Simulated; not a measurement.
# How λ of Ta₂Al changes with the meshes

Ta₂Al in the tetragonal space group I4/mmm, a = 3.409 Å and c = 8.791 Å. Computed with PBEsol. λ is the coupling constant of electrons and phonons, and the mesh of the coupling is the one on which the scattering of electrons was summed.

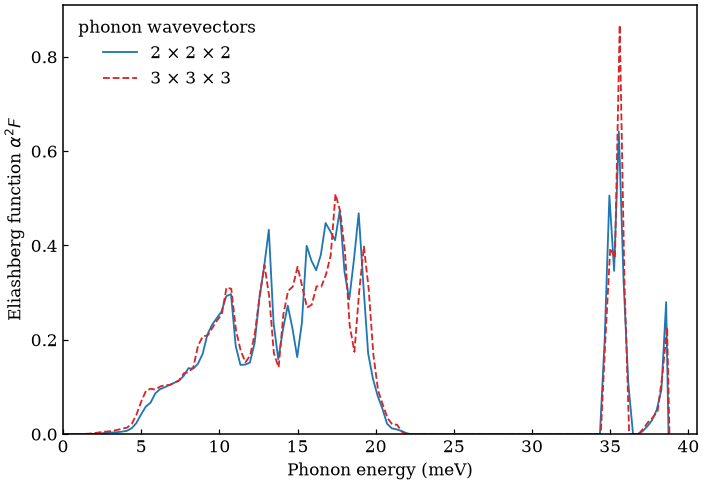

| phonon wavevectors | k-points | mesh of the coupling | λ | mean resistivity at 300 K (μΩ cm) |
| --- | --- | --- | --- | --- |
| 2 × 2 × 2 | 8 × 8 × 8 | 12 × 12 × 12 | 0.621 | 43.6 |
| 3 × 3 × 3 | 9 × 9 × 9 | 12 × 12 × 12 | 0.645 | 45.1 |

From the coarser to the finer set of meshes λ goes from 0.621 to 0.645, a change of 3.9 %. The mesh of the coupling stays the same; phonon wavevectors and k-points change. How far the last value still is from that of endlessly fine meshes can't be read off these runs.

Spin–orbit coupling is left out; with Ta in the crystal it can change these values noticeably.

This is a hypothetical crystal: its structure was drawn up for calculations, not measured.

Run times and hardware (DFPT phonons and electron-phonon coupling, PBEsol, Ta2Al, 3 atoms, cutoff 420 eV, dense mesh 12×12×12), all on 4 threads of Arm Neoverse V1, shared host:

| k-mesh | q-mesh | wall time |
| --- | --- | --- |
| 8×8×8 | 2×2×2 | 1.9 min |
| 9×9×9 | 3×3×3 | 13 min |
